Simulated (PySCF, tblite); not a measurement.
# MnCl₃ (quintet): changes of charge

What do calculations give for the changes of charge of MnCl₃ (quintet) (`[Cl][Mn]([Cl])[Cl]`)?

Computed with tblite 0.8.0 and PySCF 2.14.0 and routines of our own; the level stands in each step. Atoms count from 0.

### 1 The starting structure

4 atoms, charge 0, multiplicity 5; geometry from: start built from the parent or by distance geometry.

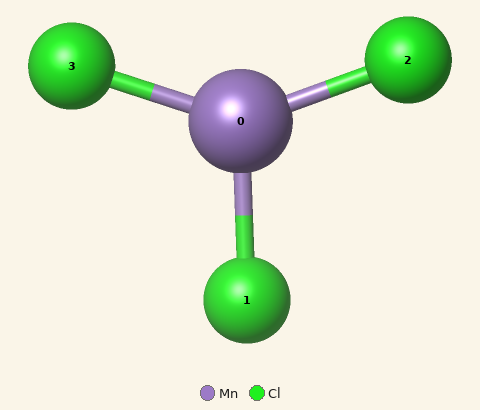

The starting geometry (manganese light purple, chlorine green); sticks join atoms by distance alone.

### 2 Geometry optimisation with GFN2-xTB

What the job is given:

```
{"job": {"kind": "relax", "xc": "GFN2-xTB", "basis": "xTB"}, "charge": 0, "multiplicity": 5}
Mn    -0.170500    -0.005300    -0.007400
Cl     1.829100    -0.008500    -0.012200
Cl    -0.787500     1.885700    -0.011500
Cl    -0.850600    -1.862400    -0.014700
```

On the command line:

```
$ OMP_NUM_THREADS=1 python redox_run.py task.json out
```

This one command runs all jobs of the session in turn.

Output:

```text
step      E/eV     max force
  0    -449.90019    0.422
  1    -449.90425    0.258
  2    -449.90721    0.077
  3    -449.90738    0.052
  4    -449.90750    0.021
  5    -449.90751    0.013
  6    -449.90752    0.011
  7    -449.90754    0.017
  8    -449.90757    0.027
  9    -449.90761    0.030
 10    -449.90765    0.020
 11    -449.90766    0.008
```

Relaxation path:

```csv
step,energy from step 0 (eV),largest force (eV/Å)
0,0.0000,0.4221
1,-0.0041,0.2582
2,-0.0070,0.0766
3,-0.0072,0.0515
4,-0.0073,0.0212
5,-0.0073,0.0127
6,-0.0073,0.0111
7,-0.0073,0.0174
8,-0.0074,0.0275
9,-0.0074,0.0304
10,-0.0075,0.0200
11,-0.0075,0.0079
```

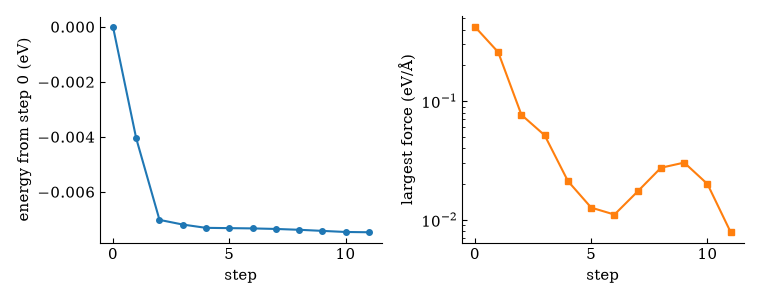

Energy and force, step by step.

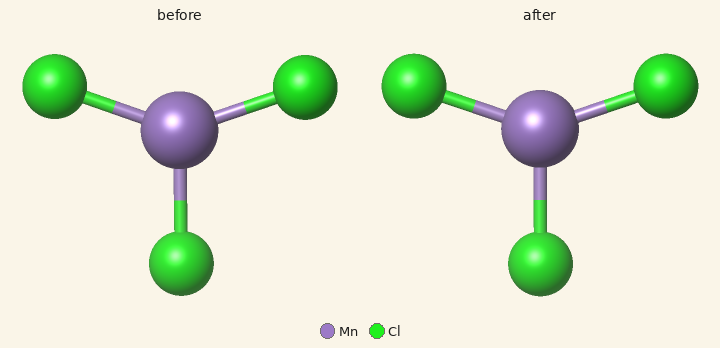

The geometry before (left) and after (right).

Close pairs (by a distance rule), those that changed most:

```csv
bond,before (Å),after (Å),change (Å)
Mn0–Cl1,2.000,2.027,+0.028
Mn0–Cl3,1.978,1.991,+0.013
Mn0–Cl2,1.989,1.991,+0.002
```

The end geometry stands in the next job.

### 3 Harmonic vibrations with GFN2-xTB

What the job is given:

```
{"job": {"kind": "ir", "xc": "GFN2-xTB", "basis": "xTB"}, "charge": 0, "multiplicity": 5}
Mn    -0.181186     0.004193    -0.013853
Cl     1.846121    -0.020339    -0.010626
Cl    -0.797217     1.897732    -0.009038
Cl    -0.847250    -1.872041    -0.012191
```

Output:

```text
mode    cm-1     km/mol
  1      83.8     19.26
  2     106.0     11.53
  3     113.3      0.42
  4     361.0      0.78
  5     419.6     26.52
  6     428.4    230.22
ZPE 9.044  H(298)-E 27.156  G(298)-E -76.911 kJ/mol  S 349.04 J/(mol K)
```

Which atoms move in the most intense modes:

```csv
cm⁻¹,km/mol,atoms
84,19.3,"Cl1 49 %, Cl3 18 %, Cl2 17 %, Mn0 16 %"
106,11.5,"Mn0 65 %, Cl3 15 %, Cl2 15 %"
113,0.4,"Cl2 33 %, Cl3 32 %, Mn0 19 %, Cl1 16 %"
361,0.8,"Cl3 41 %, Cl2 41 %, Cl1 19 %"
420,26.5,"Mn0 46 %, Cl1 43 %"
428,230.2,"Mn0 50 %, Cl3 26 %, Cl2 25 %"
```

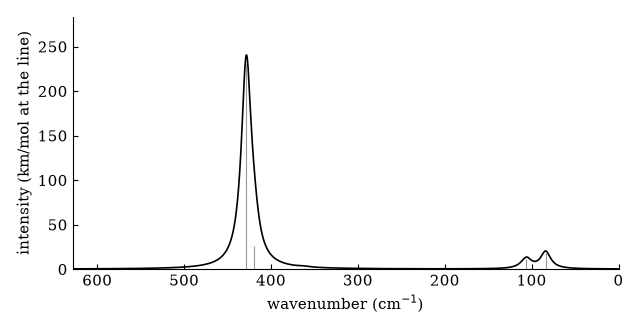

The infrared spectrum from these modes, unscaled. Lines are broadened to a width of 14 cm⁻¹ (Lorentzian).

### 4 Relaxing the molecule at BP86-D3(BJ)/def2-SVP

What the job is given:

```
{"job": {"xc": "BP86", "basis": "def2-SVP", "d3": "d3bj", "grid": 1, "kind": "geom"}, "charge": 0, "multiplicity": 5}
Mn    -0.181186     0.004193    -0.013853
Cl     1.846121    -0.020339    -0.010626
Cl    -0.797217     1.897732    -0.009038
Cl    -0.847250    -1.872041    -0.012191
```

Output:

```text
step   0  E = -2531.44975141  max force = 0.061069
step   1  E = -2531.47022518  max force = 0.007860
step   2  E = -2531.47081971  max force = 0.002366
step   3  E = -2531.47090654  max force = 0.000230
step   4  E = -2531.47090390  max force = 0.000219
step   5  E = -2531.47089979  max force = 0.000082
step   6  E = -2531.47090148  max force = 0.000127
optimisation converged
```

Run time: 94 s. Hardware: 1 thread of Arm Neoverse V1, shared host.

Relaxation path:

```csv
step,energy from step 0 (eV),largest force component (eV/Å)
0,0.0000,3.1403
1,-0.5571,0.4042
2,-0.5733,0.1217
3,-0.5757,0.0118
4,-0.5756,0.0113
5,-0.5755,0.0042
6,-0.5755,0.0065
```

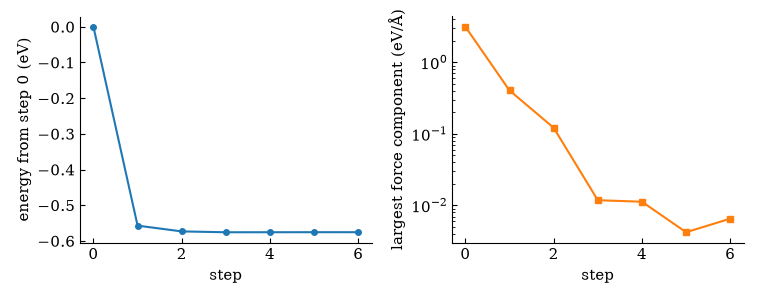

Energy and force, step by step.

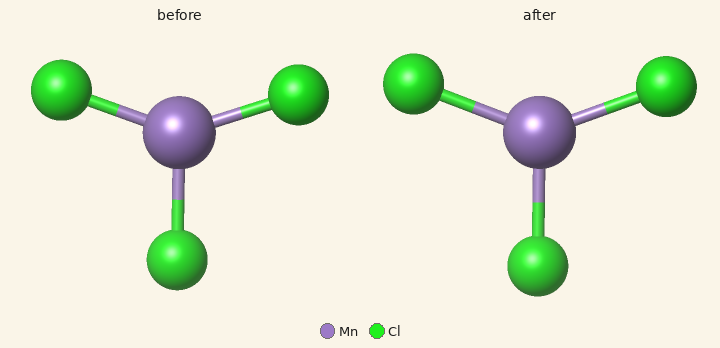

The geometry before (left) and after (right).

Close pairs (by a distance rule), those that changed most:

```csv
bond,before (Å),after (Å),change (Å)
Mn0–Cl2,1.991,2.146,+0.155
Mn0–Cl3,1.991,2.145,+0.154
Mn0–Cl1,2.027,2.131,+0.103
```

The next job starts from the end point, and lists it.

```csv
at the end point,value
point group (found at 0.08 Å tolerance),C2v
"rotational constants (GHz, main isotopes)","2.589, 1.789, 1.058"
dipole moment (D),0.52
⟨S²⟩,6.071
```

### 5 Single point (MnCl3 (quintet)): PBE0-D3(BJ)/ma-def2-SVP

Geometry: BP86-D3(BJ)/def2-SVP.

What the job is given:

```
{"job": {"kind": "sp", "xc": "PBE0", "basis": "ma-def2-SVP", "d3": "d3bj", "grid": 2}, "charge": 0, "multiplicity": 5}
Mn    -0.152147     0.005335    -0.012313
Cl     1.978714    -0.013689    -0.008667
Cl    -0.895623     2.018406    -0.012155
Cl    -0.911205    -2.001331    -0.012618
```

Output:

```text
coarse grid: 26400 points
cycle   1  E = -2520.4209170265  dE =  8.807e+00  |g| = 2.926e+00  |ddm| = 2.948e+01
cycle   2  E = -2486.8153966763  dE =  3.361e+01  |g| = 6.495e+00  |ddm| = 3.260e+01
cycle   3  E = -2516.3794341782  dE = -2.956e+01  |g| = 4.480e+00  |ddm| = 1.310e+01
cycle   4  E = -2520.1439256638  dE = -3.764e+00  |g| = 4.211e+00  |ddm| = 2.805e+00
cycle   5  E = -2519.8068588014  dE =  3.371e-01  |g| = 4.232e+00  |ddm| = 2.577e+00
cycle   6  E = -2520.3930633926  dE = -5.862e-01  |g| = 4.197e+00  |ddm| = 2.138e+00
cycle   7  E = -2520.5489438750  dE = -1.559e-01  |g| = 4.194e+00  |ddm| = 1.936e+00
cycle   8  E = -2521.0003234928  dE = -4.514e-01  |g| = 4.162e+00  |ddm| = 8.649e-01
cycle   9  E = -2520.9423392144  dE =  5.798e-02  |g| = 4.166e+00  |ddm| = 7.247e-02
cycle  10  E = -2456.7824657950  dE =  6.416e+01  |g| = 8.596e+00  |ddm| = 3.156e+01
cycle  11  E = -2522.3033626706  dE = -6.552e+01  |g| = 2.726e+00  |ddm| = 2.942e+01
cycle  12  E = -2518.9556559784  dE =  3.348e+00  |g| = 4.405e+00  |ddm| = 8.164e+00
cycle  13  E = -2518.9525239066  dE =  3.132e-03  |g| = 4.423e+00  |ddm| = 1.050e+00
cycle  14  E = -2518.8848397547  dE =  6.768e-02  |g| = 4.431e+00  |ddm| = 5.340e-01
cycle  15  E = -2518.5749511874  dE =  3.099e-01  |g| = 4.452e+00  |ddm| = 1.155e+00
cycle  16  E = -2518.6628039046  dE = -8.785e-02  |g| = 4.452e+00  |ddm| = 1.248e+00
cycle  17  E = -2518.7433357791  dE = -8.053e-02  |g| = 4.447e+00  |ddm| = 3.463e-01
cycle  18  E = -2519.0005629753  dE = -2.572e-01  |g| = 4.405e+00  |ddm| = 4.222e-01
cycle  19  E = -2518.7781127828  dE =  2.225e-01  |g| = 4.419e+00  |ddm| = 9.483e-01
cycle  20  E = -2448.2936528683  dE =  7.048e+01  |g| = 7.939e+00  |ddm| = 4.021e+01
cycle  21  E = -2527.5471382273  dE = -7.925e+01  |g| = 2.384e+00  |ddm| = 4.016e+01
cycle  22  E = -2526.7409553736  dE =  8.062e-01  |g| = 3.064e+00  |ddm| = 3.319e+00
cycle  23  E = -2527.8259172880  dE = -1.085e+00  |g| = 2.650e+00  |ddm| = 7.693e-01
cycle  24  E = -2528.1564260850  dE = -3.305e-01  |g| = 2.452e+00  |ddm| = 5.516e-01
cycle  25  E = -2530.3575587240  dE = -2.201e+00  |g| = 4.959e-01  |ddm| = 1.612e+00
cycle  26  E = -2530.4204941400  dE = -6.294e-02  |g| = 3.629e-01  |ddm| = 1.031e+00
cycle  27  E = -2530.4976568104  dE = -7.716e-02  |g| = 1.473e-01  |ddm| = 5.368e-01
cycle  28  E = -2530.5063676877  dE = -8.711e-03  |g| = 5.678e-02  |ddm| = 1.223e-01
cycle  29  E = -2530.5079925340  dE = -1.625e-03  |g| = 1.164e-02  |ddm| = 7.000e-02
cycle  30  E = -2530.5081304158  dE = -1.379e-04  |g| = 4.241e-03  |ddm| = 2.858e-02
final grid: 48496 points
cycle  31  E = -2530.5081090156  dE = -2.810e-05  |g| = 7.779e-03  |ddm| = 2.257e-02
cycle  32  E = -2530.5079385328  dE =  1.705e-04  |g| = 2.190e-02  |ddm| = 3.467e-02
cycle  33  E = -2530.5081767612  dE = -2.382e-04  |g| = 2.826e-03  |ddm| = 2.275e-02
cycle  34  E = -2530.5081894736  dE = -1.271e-05  |g| = 1.537e-03  |ddm| = 6.364e-03
cycle  35  E = -2530.5082353196  dE = -4.585e-05  |g| = 8.770e-04  |ddm| = 3.503e-02
cycle  36  E = -2530.5082474150  dE = -1.210e-05  |g| = 5.085e-04  |ddm| = 2.089e-02
cycle  37  E = -2530.5082493568  dE = -1.942e-06  |g| = 3.571e-04  |ddm| = 7.184e-03
cycle  38  E = -2530.5082499136  dE = -5.568e-07  |g| = 1.217e-04  |ddm| = 4.731e-03
cycle  39  E = -2530.5082499499  dE = -3.632e-08  |g| = 4.590e-05  |ddm| = 8.380e-04
cycle  40  E = -2530.5082499582  dE = -8.362e-09  |g| = 1.588e-05  |ddm| = 4.464e-04
converged SCF energy = -2530.5082499582
```

Run time: 79 s. Hardware: 1 thread of Arm Neoverse V1, shared host.

### 6 Single point (MnCl3+ (quartet)): PBE0-D3(BJ)/ma-def2-SVP

Geometry: BP86-D3(BJ)/def2-SVP, that of another charge or spin state.

What the job is given:

```
{"job": {"kind": "sp", "xc": "PBE0", "basis": "ma-def2-SVP", "d3": "d3bj", "grid": 2}, "charge": 1, "multiplicity": 4}
Mn    -0.152147     0.005335    -0.012313
Cl     1.978714    -0.013689    -0.008667
Cl    -0.895623     2.018406    -0.012155
Cl    -0.911205    -2.001331    -0.012618
```

Output:

```text
final grid: 48496 points
cycle   1  E = -2530.1005596354  dE =  8.149e-06  |g| = 3.470e-03  |ddm| = 6.578e-03
cycle   2  E = -2530.1004781684  dE =  8.147e-05  |g| = 1.106e-02  |ddm| = 2.182e-02
cycle   3  E = -2530.1005690614  dE = -9.089e-05  |g| = 2.343e-04  |ddm| = 1.597e-02
cycle   4  E = -2530.1005691142  dE = -5.276e-08  |g| = 2.293e-04  |ddm| = 4.521e-04
cycle   5  E = -2530.1005692519  dE = -1.378e-07  |g| = 1.962e-04  |ddm| = 1.250e-03
cycle   6  E = -2530.1005695797  dE = -3.278e-07  |g| = 8.795e-05  |ddm| = 4.420e-03
cycle   7  E = -2530.1005696444  dE = -6.470e-08  |g| = 7.680e-05  |ddm| = 2.152e-03
cycle   8  E = -2530.1005696600  dE = -1.558e-08  |g| = 1.546e-05  |ddm| = 1.064e-03
cycle   9  E = -2530.1005696613  dE = -1.345e-09  |g| = 6.611e-06  |ddm| = 2.740e-04
converged SCF energy = -2530.1005696613
```

Run time: 1.7 min. Hardware: 1 thread of Arm Neoverse V1, shared host.

### 7 Optimising the geometry with GFN2-xTB

This step treats MnCl3+ (quartet).

What the job is given:

```
{"job": {"kind": "relax", "xc": "GFN2-xTB", "basis": "xTB"}, "charge": 1, "multiplicity": 4}
Mn    -0.135900    -0.000800    -0.017600
Cl     1.968000    -0.005000    -0.031700
Cl    -0.878200     2.010800    -0.009000
Cl    -0.913700    -1.986700    -0.033200
```

Output:

```text
step      E/eV     max force
  0    -436.51485    2.650
  1    -436.79415    2.497
  2    -437.50283    2.354
  3    -437.56868    0.668
  4    -437.58985    0.445
  5    -437.60122    0.531
  6    -437.66826    0.558
  7    -437.68197    0.131
  8    -437.68270    0.043
  9    -437.68279    0.003
```

Along the way:

```csv
step,energy from step 0 (eV),largest force (eV/Å)
0,0.0000,2.6497
1,-0.2793,2.4967
2,-0.9880,2.3542
3,-1.0538,0.6677
4,-1.0750,0.4451
5,-1.0864,0.5311
6,-1.1534,0.5580
7,-1.1671,0.1308
8,-1.1678,0.0430
9,-1.1679,0.0030
```

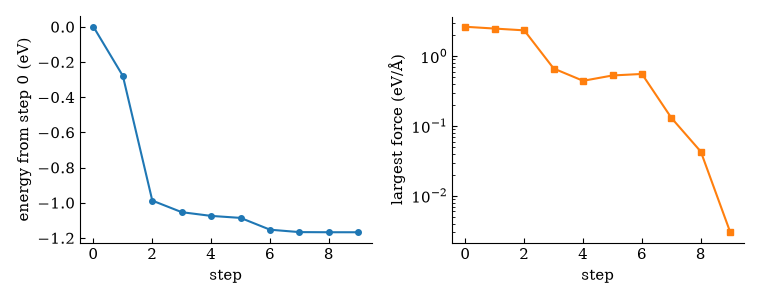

Energy and force, step by step.

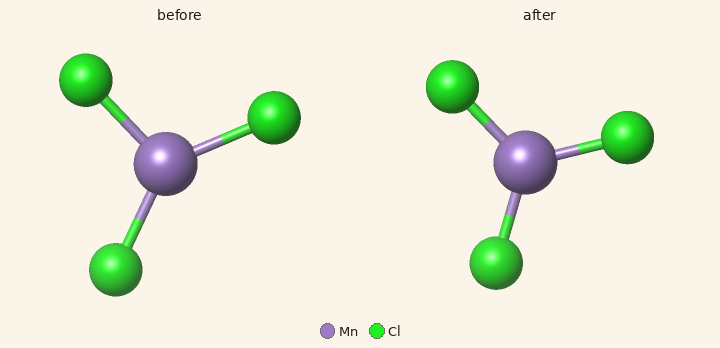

Before and after, at one scale.

Close pairs (by a distance rule), those that changed most:

```csv
bond,before (Å),after (Å),change (Å)
Mn0–Cl2,2.144,1.910,-0.234
Mn0–Cl3,2.133,1.910,-0.223
Mn0–Cl1,2.104,1.910,-0.194
```

The end geometry stands in the next job.

### 8 Harmonic vibrations with GFN2-xTB

What the job is given:

```
{"job": {"kind": "ir", "xc": "GFN2-xTB", "basis": "xTB"}, "charge": 1, "multiplicity": 4}
Mn     0.010016     0.005090    -0.023015
Cl     1.920158    -0.010747    -0.029942
Cl    -0.933124     1.666193    -0.009201
Cl    -0.956842    -1.642269    -0.029303
```

Output:

```text
mode    cm-1     km/mol
  1     130.6      4.83
  2     150.6      0.04
  3     150.9      0.04
  4     426.2      0.00
  5     558.2     21.82
  6     558.3     21.91
ZPE 11.812  H(298)-E 28.595  G(298)-E -69.103 kJ/mol  S 327.68 J/(mol K)
```

Which atoms move in the most intense modes:

```csv
cm⁻¹,km/mol,atoms
131,4.8,"Mn0 66 %, Cl2 11 %, Cl1 11 %, Cl3 11 %"
558,21.8,"Mn0 50 %, Cl3 26 %, Cl1 24 %"
558,21.9,"Mn0 50 %, Cl2 33 %"
```

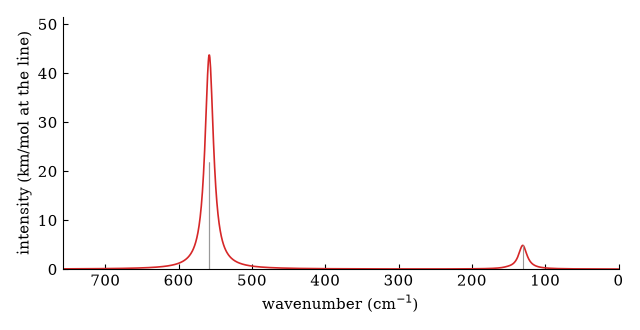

The infrared spectrum from these modes, unscaled. Lines are broadened to a width of 14 cm⁻¹ (Lorentzian).

### 9 Optimising the geometry at BP86-D3(BJ)/def2-SVP

This step treats MnCl₃+ (quartet).

What the job is given:

```
{"job": {"xc": "BP86", "basis": "def2-SVP", "d3": "d3bj", "grid": 1, "kind": "geom"}, "charge": 1, "multiplicity": 4}
Mn     0.010016     0.005090    -0.023015
Cl     1.920158    -0.010747    -0.029942
Cl    -0.933124     1.666193    -0.009201
Cl    -0.956842    -1.642269    -0.029303
```

Output:

```text
step   0  E = -2531.08833632  max force = 0.077030
step   1  E = -2531.11588298  max force = 0.013972
step   2  E = -2531.11709848  max force = 0.004198
step   3  E = -2531.11718721  max force = 0.000398
step   4  E = -2531.11717833  max force = 0.000344
step   5  E = -2531.11718358  max force = 0.000284
step   6  E = -2531.11718562  max force = 0.000290
optimisation converged
```

Wall time 2 min (1 thread of Arm Neoverse V1, shared host).

Step by step:

```csv
step,energy from step 0 (eV),largest force component (eV/Å)
0,0.0000,3.9610
1,-0.7496,0.7185
2,-0.7827,0.2159
3,-0.7851,0.0205
4,-0.7848,0.0177
5,-0.7850,0.0146
6,-0.7850,0.0149
```

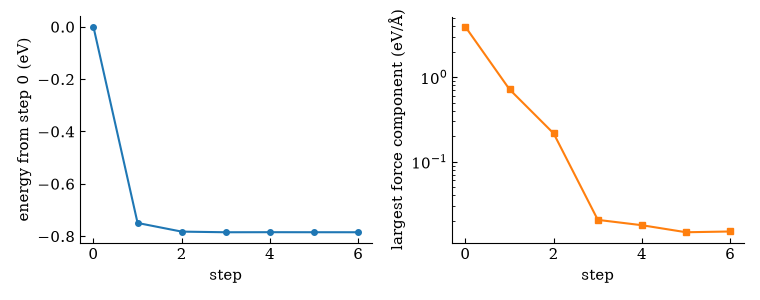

Energy and largest force along the relaxation.

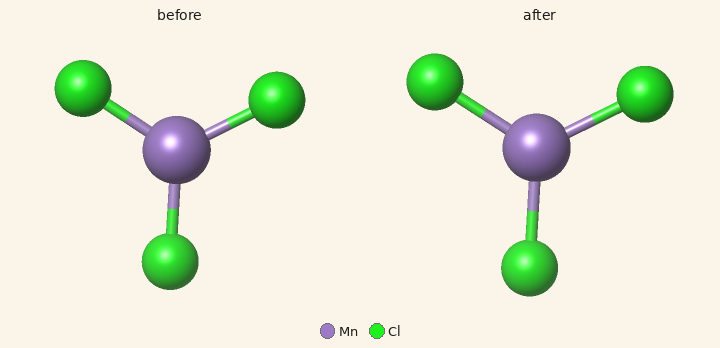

The geometry before (left) and after (right).

Distances of close pairs at the start and the end, largest changes first:

```csv
bond,before (Å),after (Å),change (Å)
Mn0–Cl3,1.910,2.064,+0.154
Mn0–Cl2,1.910,2.064,+0.154
Mn0–Cl1,1.910,2.062,+0.151
```

The next job starts from the end point, and lists it.

```csv
at the end point,value
point group (found at 0.08 Å tolerance),D3h
"rotational constants (GHz, main isotopes)","2.282, 2.245, 1.132"
⟨S²⟩,3.854
```

### 10 Single point (MnCl₃ (quintet)): PBE0-D3(BJ)/ma-def2-SVP

Geometry: BP86-D3(BJ)/def2-SVP, that of another charge or spin state.

What the job is given:

```
{"job": {"kind": "sp", "xc": "PBE0", "basis": "ma-def2-SVP", "d3": "d3bj", "grid": 2}, "charge": 0, "multiplicity": 5}
Mn     0.004894     0.004051    -0.023272
Cl     2.066414    -0.013410    -0.032829
Cl    -0.997885     1.807802     0.006048
Cl    -1.033294    -1.780018    -0.041396
```

Output:

```text
final grid: 48496 points
cycle   1  E = -2530.4942287801  dE = -2.174e-09  |g| = 4.891e-04  |ddm| = 1.038e-03
cycle   2  E = -2530.4942278906  dE =  8.895e-07  |g| = 1.509e-03  |ddm| = 2.081e-03
cycle   3  E = -2530.4942289492  dE = -1.059e-06  |g| = 1.069e-04  |ddm| = 1.490e-03
cycle   4  E = -2530.4942289715  dE = -2.229e-08  |g| = 6.786e-05  |ddm| = 2.837e-04
cycle   5  E = -2530.4942290415  dE = -7.008e-08  |g| = 5.558e-05  |ddm| = 1.022e-03
cycle   6  E = -2530.4942290720  dE = -3.041e-08  |g| = 5.343e-05  |ddm| = 4.742e-04
cycle   7  E = -2530.4942291129  dE = -4.092e-08  |g| = 5.252e-05  |ddm| = 6.459e-04
cycle   8  E = -2530.4942292338  dE = -1.210e-07  |g| = 5.074e-05  |ddm| = 1.953e-03
cycle   9  E = -2530.4942303781  dE = -1.144e-06  |g| = 5.314e-05  |ddm| = 2.401e-02
cycle  10  E = -2530.4942304294  dE = -5.125e-08  |g| = 3.411e-05  |ddm| = 1.483e-03
cycle  11  E = -2530.4942308262  dE = -3.969e-07  |g| = 4.306e-05  |ddm| = 1.665e-02
cycle  12  E = -2530.4942309115  dE = -8.531e-08  |g| = 1.547e-05  |ddm| = 8.164e-03
cycle  13  E = -2530.4942309241  dE = -1.259e-08  |g| = 7.981e-06  |ddm| = 2.939e-03
cycle  14  E = -2530.4942309273  dE = -3.150e-09  |g| = 1.213e-05  |ddm| = 2.164e-03
converged SCF energy = -2530.4942309273
```

Wall time 83 s (1 thread of Arm Neoverse V1, shared host).

(Part 1 of 3 ends here.)
